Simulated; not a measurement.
Atomic calculation, with input and output: Bi (charge +1.25)

Bi with charge +1.25 in the configuration [Xe] 4f14 5d10 6s2 6p1.75 (6p: 1.75 up, 0 down). Computed at this level: scalar-relativistic Kohn-Sham, PBE, spin-polarised, spherical densities, point nucleus (the in-house radial solver).

Input file:
```
Z 83
configuration [Hg] 6p1.75 6p0
relativity scalar-relativistic
functional pbe,pbe
spin polarised
nucleus point
c 137.035999084
```

Energies in input and log are in hartree, lengths in bohr.

Hardware: 1 CPU thread, shared host.

The program's output:
```
1s      1   1.0000       -3333.13677324
2s      1   1.0000        -599.17502502
2p      1   3.0000        -512.46236263
3s      1   1.0000        -144.92263822
3p      1   3.0000        -120.15660896
3d      1   5.0000         -95.32226430
4s      1   1.0000         -33.55795659
4p      1   3.0000         -25.44581690
4d      1   5.0000         -16.18491389
4f      1   7.0000          -5.98819780
5s      1   1.0000          -6.17927501
5p      1   3.0000          -3.90331721
5d      1   5.0000          -1.37708238
6s      1   1.0000          -0.90650240
6p      1   1.7500          -0.50974275
1s      2   1.0000       -3333.13580865
2s      2   1.0000        -599.17475308
2p      2   3.0000        -512.46175144
3s      2   1.0000        -144.92211165
3p      2   3.0000        -120.15600491
3d      2   5.0000         -95.32174147
4s      2   1.0000         -33.55707046
4p      2   3.0000         -25.44486092
4d      2   5.0000         -16.18382647
4f      2   7.0000          -5.98694085
5s      2   1.0000          -6.17667271
5p      2   3.0000          -3.90063596
5d      2   5.0000          -1.36819472
6s      2   1.0000          -0.86430736
6p      2   0.0000          -0.46059033
Etot -21530.388349379722
Ekin 24431.96810128423
Encl -53799.29394792983
Eh 8231.221718907378
Exc -394.2842216415021
err 1.1365704920579795e-08
it 15
```

Orbitals:

| orbital | occupation | energy (eV) | ⟨r⟩ (bohr) | outer maximum (bohr) |
| --- | --- | --- | --- | --- |
| 1s up | 1 | −90699.3 | 0.01578 | 0.00965 |
| 1s down | 1 | −90699.2 | 0.01578 | 0.00965 |
| 2s up | 1 | −16304.4 | 0.06646 | 0.0562 |
| 2s down | 1 | −16304.4 | 0.06646 | 0.0562 |
| 2p up | 3 | −13944.8 | 0.06055 | 0.0469 |
| 2p down | 3 | −13944.8 | 0.06055 | 0.0469 |
| 3s up | 1 | −3943.5 | 0.1716 | 0.158 |
| 3s down | 1 | −3943.5 | 0.1716 | 0.158 |
| 3p up | 3 | −3269.6 | 0.1737 | 0.159 |
| 3p down | 3 | −3269.6 | 0.1737 | 0.159 |
| 3d up | 5 | −2593.9 | 0.1575 | 0.129 |
| 3d down | 5 | −2593.8 | 0.1575 | 0.129 |
| 4s up | 1 | −913.159 | 0.3770 | 0.356 |
| 4s down | 1 | −913.134 | 0.3770 | 0.356 |
| 4p up | 3 | −692.416 | 0.4026 | 0.376 |
| 4p down | 3 | −692.390 | 0.4026 | 0.376 |
| 4d up | 5 | −440.414 | 0.4225 | 0.381 |
| 4d down | 5 | −440.384 | 0.4225 | 0.381 |
| 5s up | 1 | −168.147 | 0.8308 | 0.770 |
| 5s down | 1 | −168.076 | 0.8308 | 0.771 |
| 4f up | 7 | −162.947 | 0.4410 | 0.342 |
| 4f down | 7 | −162.913 | 0.4410 | 0.342 |
| 5p up | 3 | −106.215 | 0.9483 | 0.860 |
| 5p down | 3 | −106.142 | 0.9478 | 0.860 |
| 5d up | 5 | −37.472 | 1.234 | 1.03 |
| 5d down | 5 | −37.230 | 1.226 | 1.03 |
| 6s up | 1 | −24.667 | 2.116 | 1.86 |
| 6s down | 1 | −23.519 | 2.100 | 1.84 |
| 6p up | 1.75 | −13.871 | 2.736 | 2.35 |
| 6p down | 0 | −12.533 | 2.748 | 2.34 |

Slater integrals of the outer shells (hartree):

```
 integral   value
F0(6p,6p)  0.3297
F2(6p,6p)  0.1793
F0(6p,6s)  0.3665
G1(6p,6s)  0.2243
F0(6p,5d)  0.4069
F2(6p,5d)  0.1259
G1(6p,5d)  0.0483
G3(6p,5d)  0.0409
F0(6p,5p)  0.4177
F2(6p,5p)  0.0949
G0(6p,5p)  0.0157
G2(6p,5p)  0.0212
F0(6s,6s)  0.4256
F0(6s,5d)  0.5044
G2(6s,5d)  0.1042
F0(6s,5p)  0.5251
G1(6s,5p)  0.0399
F0(5d,5d)  0.7318
F2(5d,5d)  0.3825
F4(5d,5d)  0.2556
```

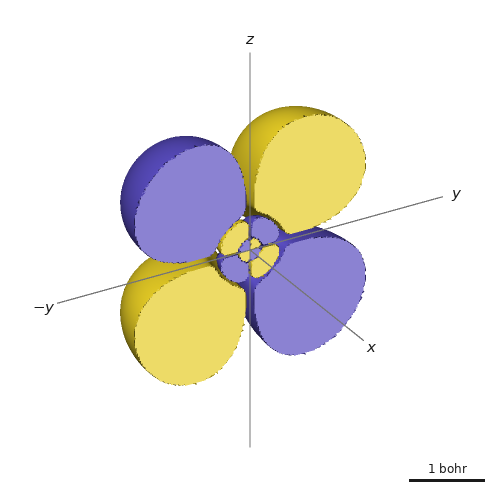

One occupied orbital of up spin is shown. The surface of constant |ψ| that holds about 90 % of the electron is drawn, yellow where ψ is positive and blue where it is negative, with the half in front of the yz plane cut away and the cut face painted. The radial function comes from the spherical calculation and is multiplied by a real spherical harmonic; the overall sign is chosen so that the largest lobe of P(r) is positive; at the scalar-relativistic level it is the large component. It is 5d(yz) of up spin. It has the nodal planes xy and xz and 2 radial nodes, at r = 0.180 and 0.511 bohr. The outermost maximum of P² lies at 1.03 bohr, ⟨r⟩ = 1.23 bohr, 90 % of the charge lies within 1.86 bohr, and the eigenvalue is −37.5 eV, with 5 electrons in the shell for this spin.

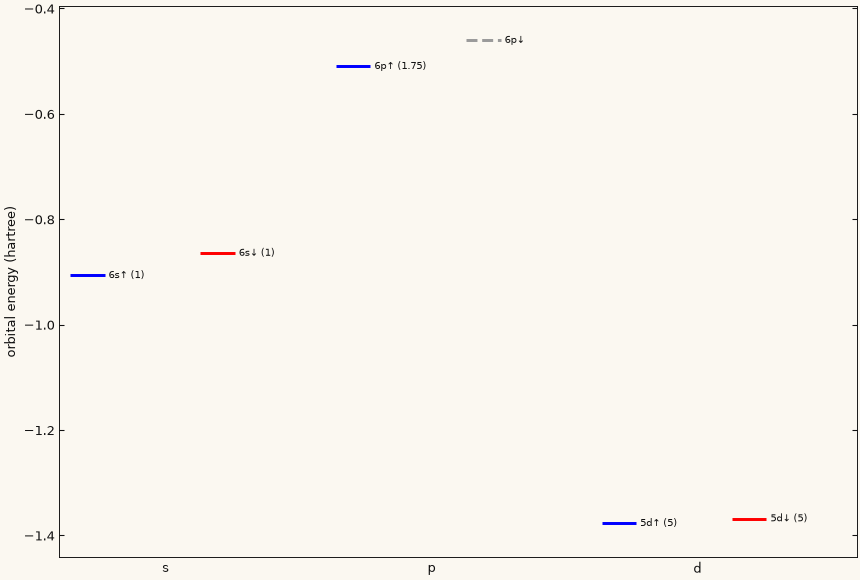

The outer levels are drawn by angular momentum (occupations in brackets, up spins at the left of each column and down spins at the right, empty levels dashed). The highest occupied level is 6p up at −0.510 hartree. From the top down the occupied levels run 6p up (−0.510 hartree), 6s down (−0.864 hartree), 6s up (−0.907 hartree), 5d down (−1.37 hartree), 5d up (−1.38 hartree). The lowest empty level drawn is 6p down at −0.461 hartree. The largest exchange splitting (down less up) among the shells drawn in both spins is that of 6p, 0.0492 hartree.

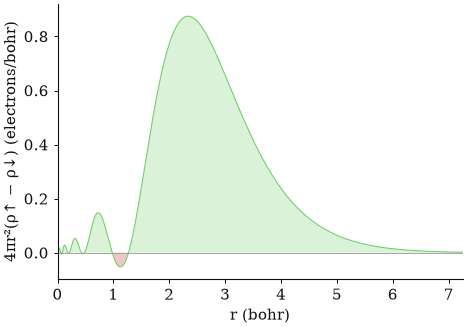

The radial spin density. The curve integrates to 1.75 unpaired electrons, held by 6p (+1.75). Its largest value, 0.875 electrons/bohr, lies near r = 2.3 bohr. Regions of the opposite sign hold 0.010 electrons in all, from the polarisation of filled shells.

Key numbers:

- outcome: converged
- total energy: −21530.3883 hartree
- kinetic energy: 24431.9681 hartree
- electron–nucleus energy: −53799.2939 hartree
- Hartree energy: 8231.2217 hartree
- exchange–correlation energy: −394.284222 hartree
- radius at density 0.001 e/bohr³: 4.22 bohr
- SCF iterations: 15

The run behind this took 0.49 s of wall time on one thread (processor not recorded).
